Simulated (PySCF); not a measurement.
**C₆H₅O, charge −1, SMILES `[O-]c1ccccc1`: what the electrons do**

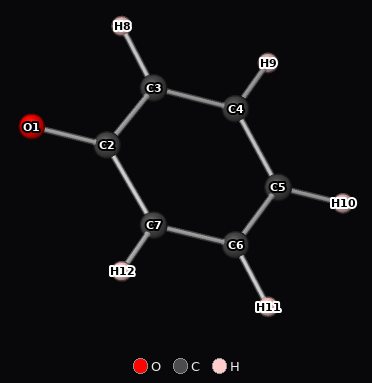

The molecule, with its atoms numbered as below. No frequency check shows the geometry to be a minimum.

Geometry (Å), atoms numbered from 1:

```
O1       2.3239    0.0000    0.0000
C2       1.0627   -0.0000    0.0000
C3       0.2844   -1.2024    0.0000
C4      -1.0879   -1.1925    0.0000
C5      -1.8018   -0.0000    0.0000
C6      -1.0880    1.1924    0.0000
C7       0.2843    1.2024    0.0000
H8       0.8194   -2.1472    0.0000
H9      -1.6322   -2.1365    0.0000
H10     -2.8871    0.0000    0.0000
H11     -1.6323    2.1364    0.0000
H12      0.8194    2.1472    0.0000
```

Part 1: Localised orbitals

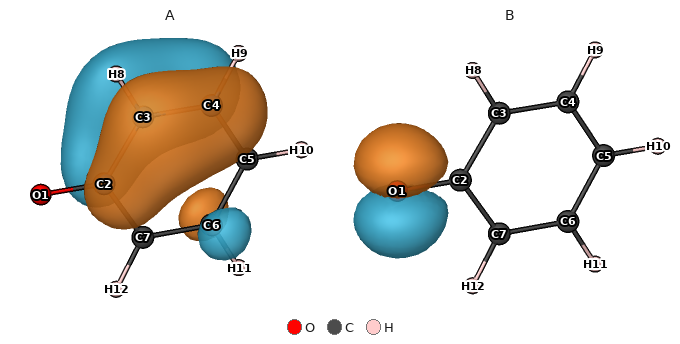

Intrinsic bond orbitals (IBO), occupied; each surface holds about 85 % of the orbital's density. Energies are diagonal elements of the Fock matrix.

Method: PBE0/6-311G**; geometry: GFN2-xTB; program: PySCF. The basis has no diffuse functions, which an anion needs.

Question: What does each orbital represent in a Lewis picture?

Answer: By panel:
- A: delocalised π orbital mainly over C3, C4 and C2 (C3 54 %, C4 29 %, C2 13 %; −3.0 eV)
- B: lone pair on O1 (p-type) (O1 95 %; −1.6 eV)

Question: How do all the valence pairs divide up?

Answer: 18 pairs: 12 σ bonds, 3 delocalised π orbitals, 2 lone pairs and 1 two-centre π bond.

Part 2: Magnetic shielding

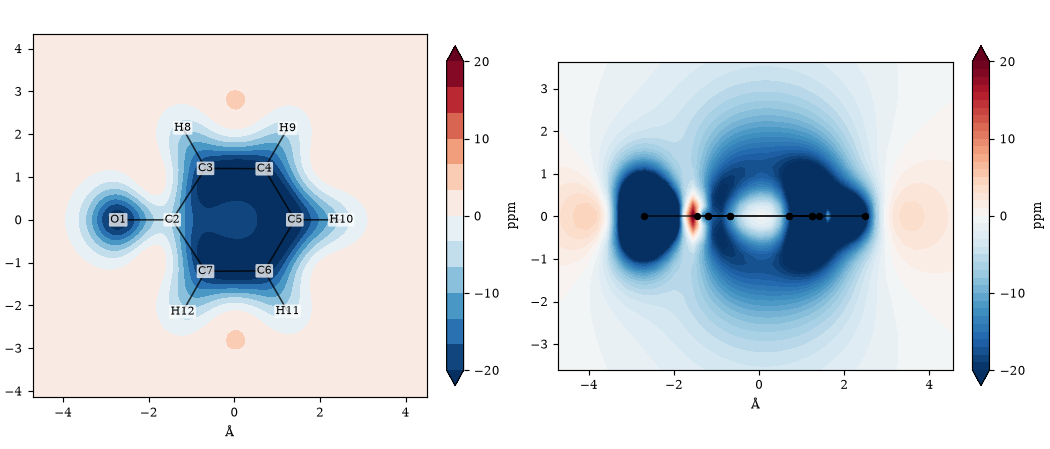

NICSzz (the component normal to the ring) 1.0 Å above the plane of the 6-membered ring C2/C3/C4/C5/C6/C7 (left) and NICSzz (the component normal to the ring) in a plane perpendicular to the same ring (right); GIAO shieldings; atoms are projected onto the map; negative values mean shielding.

PySCF calculation, CAM-B3LYP/def2-SVP, gas phase; geometry: GFN2-xTB. The basis has no diffuse functions, which an anion needs.

Question: What does the map say about the ring?

Answer: It is moderately diatropic (aromatic): NICS(0) = −5.0, NICS(1) = −6.8, NICS(1)zz = −17.1 ppm.

Question: What absolute proton shieldings does the same calculation give?

Answer: From 25.5 ppm (H9 and H11) to 27.2 ppm (H10).

Part 3: The π system

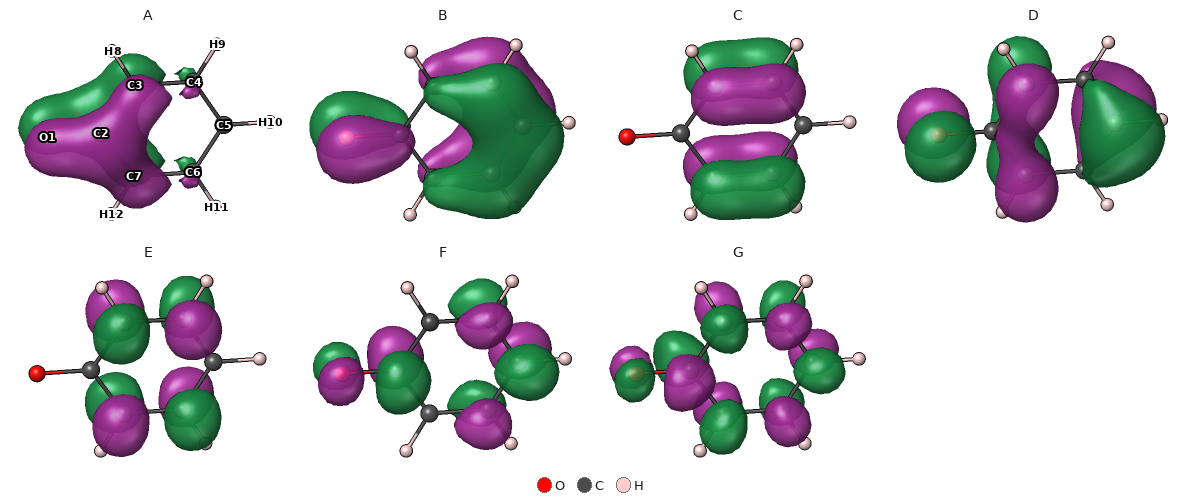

Natural orbitals of the π active space, CASSCF(8,7), singlet state, in order of falling occupation.

Computed with PySCF, def2-SVP basis, geometry: GFN2-xTB. The basis has no diffuse functions, which an anion needs.

Question: What are the natural occupation numbers?

Answer: A 1.98, B 1.97, C 1.94, D 1.94, E 0.08, F 0.07, G 0.03.

Question: How multiconfigurational is the state?

Answer: The leading determinant weighs 0.91; the effective number of unpaired electrons, Σ n²(2−n)², is 0.08; the most occupied of the weakly occupied orbitals holds 0.08 e, as in an ordinary closed-shell π system. The active space lowers the energy by 1.87 eV against Hartree–Fock.

Question: Where does the lowest triplet lie relative to the singlet, at this geometry and within this active space?

Answer: 3.54 eV above it by strongly contracted NEVPT2 (+3.42 eV by CASSCF); a small basis tends to put such gaps a few tenths of an eV too high. This is a vertical energy for π states alone; a state that uses lone pairs or σ orbitals may lie lower.

The PySCF runs shown took 24 s, 68 s and 81 s on 1 thread of Arm Neoverse V2, on a shared host.
